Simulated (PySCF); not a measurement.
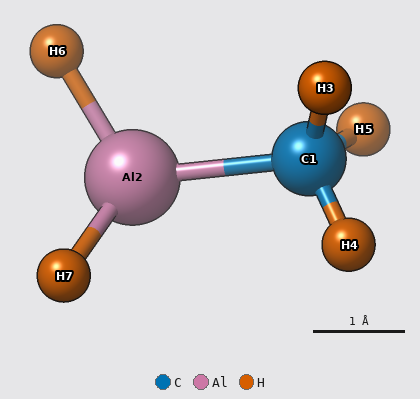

**Figure 1.** The input geometry (ball-and-stick view, seen at a tilt; atoms are numbered from 1 in the order of the input). Sticks mark near contacts. Bond lengths as drawn: Al–C 2.01 Å, Al–H 1.61 to 1.63 Å and C–H 1.10 to 1.11 Å.

# Geometry relaxation, with input and output: CH$_{5}$Al (charge −1)

System: CH$_{5}$Al, charge −1, multiplicity 2, SMILES [CH3][AlH2-].
Method: PBE0-D3(BJ)/ma-def2-SVP geometry optimisation, gas phase (PySCF 2.14.0).

### The program's output
```
step   0  E = -283.25570422  max force = 0.006044
step   1  E = -283.24408274  max force = 0.070969
step   2  E = -283.25388175  max force = 0.030045
step   3  E = -283.25610523  max force = 0.005219
step   4  E = -283.25637473  max force = 0.002926
step   5  E = -283.25644500  max force = 0.001713
step   6  E = -283.25649666  max force = 0.000663
step   7  E = -283.25652967  max force = 0.001109
step   8  E = -283.25659207  max force = 0.002169
step   9  E = -283.25666272  max force = 0.002608
step  10  E = -283.25672422  max force = 0.001930
step  11  E = -283.25677296  max force = 0.000810
step  12  E = -283.25678462  max force = 0.000283
optimisation converged
```

### Trajectory as extended XYZ (Å, eV, eV/Å), 13 frames, from step=0 to step=12
```
7
Properties=species:S:1:pos:R:3:forces:R:3 step=0 energy=-7707.78031
C    -0.0965    0.0191   -0.8837   -0.0771  -0.0653  -0.3108
Al   -0.2312   -0.0319    1.1226   -0.3072   0.0185   0.0779
H     0.7803    0.5879   -1.2336    0.2774   0.0000   0.0021
H    -0.0285   -1.0044   -1.3206   -0.0712   0.3090   0.1229
H    -0.9598    0.5326   -1.3451   -0.0738  -0.1531   0.0326
H     0.0813    1.3767    1.8874    0.0669   0.0544  -0.0364
H     0.5354   -1.2933    1.7761    0.1850  -0.1634   0.1118
7
Properties=species:S:1:pos:R:3:forces:R:3 step=1 energy=-7707.46407
C    -0.1015    0.0585   -0.9016    1.5214   3.6494   1.1997
Al   -0.2369   -0.0486    1.1386    0.2616  -1.1719  -0.3062
H     0.8038    0.6866   -1.3273   -1.5519  -1.1636   0.6986
H    -0.1106   -0.8946   -1.2686    0.3247  -3.2056  -1.4284
H    -1.0332    0.5033   -1.2312   -0.4606   0.5636  -0.3635
H     0.1804    1.3150    1.7971    0.2274   0.6580   0.4747
H     0.5790   -1.4333    1.7960   -0.3227   0.6701  -0.2750
7
Properties=species:S:1:pos:R:3:forces:R:3 step=2 energy=-7707.73072
C    -0.1005    0.0394   -0.8921    0.8484   1.5450   0.3486
Al   -0.2335   -0.0412    1.1305    0.0313  -0.6053  -0.0679
H     0.7932    0.6368   -1.2809   -0.7756  -0.6454   0.3808
H    -0.0720   -0.9501   -1.2964    0.1630  -1.1560  -0.5575
H    -0.9981    0.5192   -1.2897   -0.2846   0.2202  -0.1904
H     0.1330    1.3465    1.8429    0.1267   0.3276   0.2115
H     0.5589   -1.3637    1.7888   -0.1091   0.3138  -0.1250
7
Properties=species:S:1:pos:R:3:forces:R:3 step=3 energy=-7707.79122
C    -0.1027    0.0418   -0.8901    0.0670   0.1639  -0.0076
Al   -0.2368   -0.0449    1.1329    0.0017  -0.2684  -0.0116
H     0.7772    0.6203   -1.2543   -0.1372  -0.1908   0.1002
H    -0.0595   -0.9751   -1.3207    0.0424   0.0329  -0.0364
H    -1.0004    0.5332   -1.3034   -0.0032   0.0026  -0.0601
H     0.1422    1.3581    1.8647    0.0596   0.1009   0.0624
H     0.5611   -1.3465    1.7739   -0.0302   0.1589  -0.0470
7
Properties=species:S:1:pos:R:3:forces:R:3 step=4 energy=-7707.79856
C    -0.1105    0.0412   -0.8866   -0.1504  -0.0178   0.0150
Al   -0.2501   -0.0541    1.1358   -0.0026  -0.0375  -0.0161
H     0.7759    0.6039   -1.2296    0.0879   0.0175   0.0083
H    -0.0579   -0.9717   -1.3267    0.0005   0.0163  -0.0026
H    -0.9975    0.5382   -1.3191    0.0328  -0.0064  -0.0245
H     0.1489    1.3581    1.8676    0.0075   0.0089   0.0076
H     0.5723   -1.3287    1.7616    0.0244   0.0190   0.0122
7
Properties=species:S:1:pos:R:3:forces:R:3 step=5 energy=-7707.80047
C    -0.1178    0.0406   -0.8851   -0.0881  -0.0366  -0.0023
Al   -0.2582   -0.0600    1.1371    0.0033   0.0265  -0.0109
H     0.7812    0.5944   -1.2124    0.0557   0.0226   0.0066
H    -0.0638   -0.9703   -1.3298   -0.0115   0.0093   0.0063
H    -0.9932    0.5453   -1.3312    0.0256   0.0072  -0.0097
H     0.1472    1.3562    1.8661   -0.0145  -0.0129  -0.0066
H     0.5857   -1.3194    1.7584    0.0295  -0.0161   0.0165
7
Properties=species:S:1:pos:R:3:forces:R:3 step=6 energy=-7707.80187
C    -0.1259    0.0395   -0.8843    0.0084  -0.0286  -0.0119
Al   -0.2652   -0.0663    1.1376    0.0087   0.0341   0.0036
H     0.7903    0.5796   -1.1921    0.0035   0.0047   0.0033
H    -0.0772   -0.9694   -1.3335   -0.0181  -0.0001   0.0068
H    -0.9841    0.5596   -1.3445    0.0079   0.0194   0.0069
H     0.1363    1.3537    1.8640   -0.0265  -0.0135  -0.0108
H     0.6069   -1.3099    1.7559    0.0160  -0.0161   0.0020
7
Properties=species:S:1:pos:R:3:forces:R:3 step=7 energy=-7707.80277
C    -0.1295    0.0380   -0.8839    0.0570  -0.0107  -0.0093
Al   -0.2679   -0.0707    1.1373    0.0072   0.0113   0.0119
H     0.7996    0.5644   -1.1798   -0.0200  -0.0105  -0.0041
H    -0.0927   -0.9696   -1.3364   -0.0180  -0.0047   0.0024
H    -0.9736    0.5751   -1.3499   -0.0044   0.0214   0.0145
H     0.1189    1.3525    1.8633   -0.0255  -0.0029  -0.0074
H     0.6262   -1.3029    1.7525    0.0037  -0.0039  -0.0079
7
Properties=species:S:1:pos:R:3:forces:R:3 step=8 energy=-7707.80447
C    -0.1325    0.0347   -0.8833    0.1115   0.0238   0.0027
Al   -0.2706   -0.0806    1.1363    0.0008  -0.0346   0.0177
H     0.8218    0.5270   -1.1614   -0.0454  -0.0323  -0.0194
H    -0.1308   -0.9695   -1.3436   -0.0147  -0.0099  -0.0074
H    -0.9472    0.6121   -1.3527   -0.0208   0.0179   0.0222
H     0.0715    1.3502    1.8643   -0.0175   0.0169   0.0013
H     0.6687   -1.2870    1.7434   -0.0139   0.0183  -0.0172
7
Properties=species:S:1:pos:R:3:forces:R:3 step=9 energy=-7707.80639
C    -0.1315    0.0305   -0.8827    0.1341   0.0520   0.0189
Al   -0.2713   -0.0962    1.1349   -0.0047  -0.0716   0.0133
H     0.8532    0.4686   -1.1471   -0.0553  -0.0432  -0.0334
H    -0.1887   -0.9655   -1.3555   -0.0090  -0.0124  -0.0173
H    -0.9057    0.6657   -1.3461   -0.0325   0.0088   0.0237
H    -0.0039    1.3451    1.8685   -0.0052   0.0317   0.0108
H     0.7289   -1.2612    1.7310   -0.0274   0.0347  -0.0160
7
Properties=species:S:1:pos:R:3:forces:R:3 step=10 energy=-7707.80807
C    -0.1251    0.0279   -0.8828    0.0992   0.0558   0.0260
Al   -0.2680   -0.1105    1.1337   -0.0065  -0.0735  -0.0007
H     0.8779    0.4184   -1.1502   -0.0394  -0.0343  -0.0323
H    -0.2382   -0.9575   -1.3675   -0.0040  -0.0087  -0.0179
H    -0.8700    0.7090   -1.3296   -0.0289  -0.0014   0.0159
H    -0.0710    1.3380    1.8745    0.0049   0.0291   0.0124
H     0.7755   -1.2385    1.7249   -0.0253   0.0331  -0.0034
7
Properties=species:S:1:pos:R:3:forces:R:3 step=11 energy=-7707.80939
C    -0.1154    0.0278   -0.8837    0.0212   0.0317   0.0222
Al   -0.2623   -0.1203    1.1327   -0.0084  -0.0416  -0.0162
H     0.8901    0.3946   -1.1690   -0.0041  -0.0109  -0.0168
H    -0.2637   -0.9493   -1.3764   -0.0008  -0.0009  -0.0084
H    -0.8538    0.7303   -1.3094   -0.0104  -0.0064   0.0033
H    -0.1083    1.3322    1.8792    0.0096   0.0114   0.0058
H     0.7944   -1.2284    1.7297   -0.0071   0.0167   0.0101
7
Properties=species:S:1:pos:R:3:forces:R:3 step=12 energy=-7707.80971
C    -0.1115    0.0293   -0.8842   -0.0109   0.0051   0.0103
Al   -0.2603   -0.1242    1.1319   -0.0059  -0.0093  -0.0146
H     0.8904    0.3962   -1.1800    0.0074   0.0019  -0.0043
H    -0.2645   -0.9461   -1.3797   -0.0002   0.0020  -0.0022
H    -0.8556    0.7311   -1.3014    0.0004  -0.0028  -0.0002
H    -0.1100    1.3299    1.8792    0.0057   0.0000   0.0018
H     0.7925   -1.2292    1.7372    0.0035   0.0031   0.0094
```

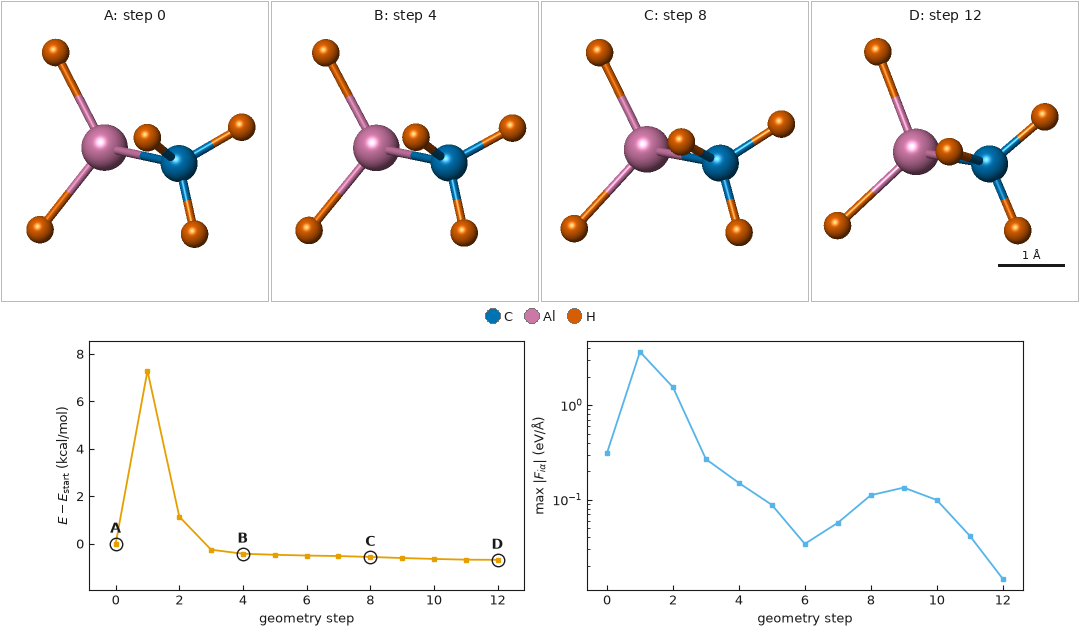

**Figure 2.** Frames of the relaxation (ball-and-stick view, seen at a tilt) above the curves, on which the letters mark them (steps are counted from 0).

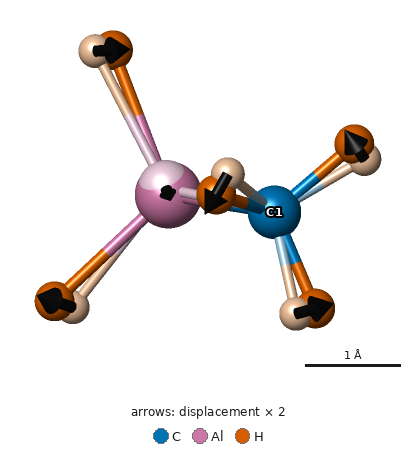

**Figure 3.** Start (faint) and end (solid) with the displacements as black arrows, magnified 2 times (ball-and-stick view, seen at a tilt). The two geometries are laid on each other by the best rigid fit. The atom that moves furthest after the best rigid fit is H7 (0.27 Å). By element the largest moves are H 0.27 Å, Al 0.08 Å, C 0.01 Å. Among the contacts that change: Al2–H7 1.614 → 1.642 Å, C1–Al2 2.012 → 2.027 Å, C1–H4 1.115 → 1.105 Å, Al2–H6 1.633 → 1.642 Å. Among the angles that change: C1–Al2–H6 115.6° → 112.3°, H3–C1–H5 104.4° → 107.3°. The energy falls by 0.68 kcal/mol in 12 geometry steps. Largest force component: 0.31 eV/Å at the start, 0.015 eV/Å at the end. (Atoms are counted from 1 in the order of the input.)

This output came from the following input.

### The input
```
{"job": {"xc": "PBE0", "basis": "ma-def2-SVP", "d3": "d3bj", "grid": 1, "kind": "geom"}, "charge": -1, "multiplicity": 2}
C     -0.096469     0.019080    -0.883744
Al    -0.231237    -0.031905     1.122610
H      0.780297     0.587918    -1.233574
H     -0.028498    -1.004348    -1.320614
H     -0.959765     0.532623    -1.345102
H      0.081249     1.376743     1.887354
H      0.535451    -1.293318     1.776080
```

The first line tells a small driver script what to run in PySCF; the rest is the geometry in Å.

Launched with:
```bash
OMP_NUM_THREADS=1 python <driver script> task.json out
```

### Summary

```csv
quantity,value
outcome,converged
total energy,−283.256785 hartree
⟨S²⟩,0.751
point group,Cs
hardware,"1 CPU thread, shared host"
wall time,16 s
peak memory,0.44 GiB
```

Hardware used: one thread of Intel Xeon at 2.8 GHz. The machine was shared with other jobs.
